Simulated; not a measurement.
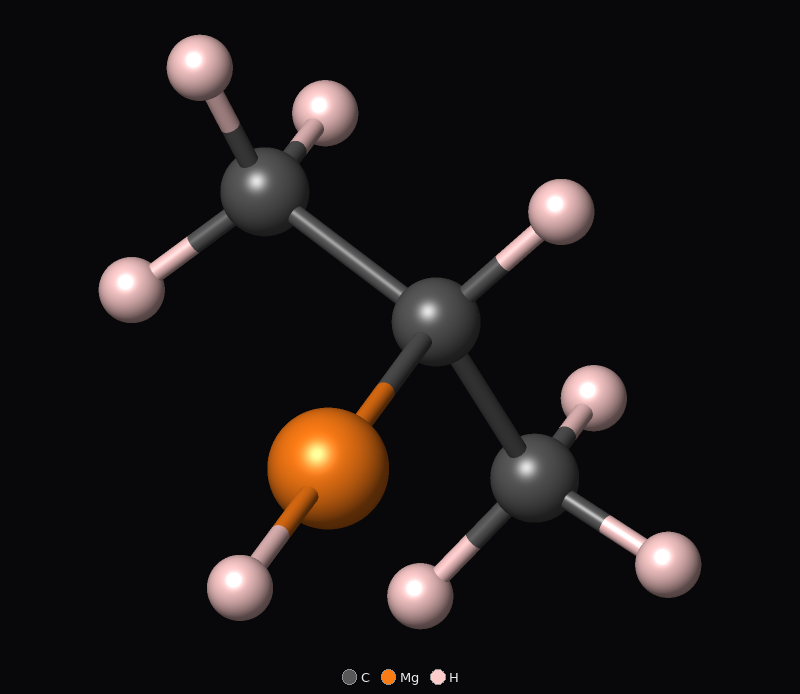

Harmonic vibrations computed with RKS PBE0-D4/def2-TZVP at a stationary point of the same level.

### Minimum or transition state?

A minimum: no imaginary frequency, and the lowest mode lies at 118 cm⁻¹.

### How many vibrational modes are there, and where do they lie?

30 modes: 118, 163, 247, 266, 312, 334, 377, 496, 891, 912, 944, 987, 1093, 1167, 1200, 1329, 1389, 1407, 1472, 1487, 1492, 1501, 1594, 2980, 2983, 2992, 3048, 3048, 3082, 3084 cm⁻¹.

Time and hardware: a run of the PBE0-D4/def2-TZVP vibrational analysis behind this took 5.2 min of wall time on 4 threads of Intel Xeon at 2.5 GHz. Shared host; development build.
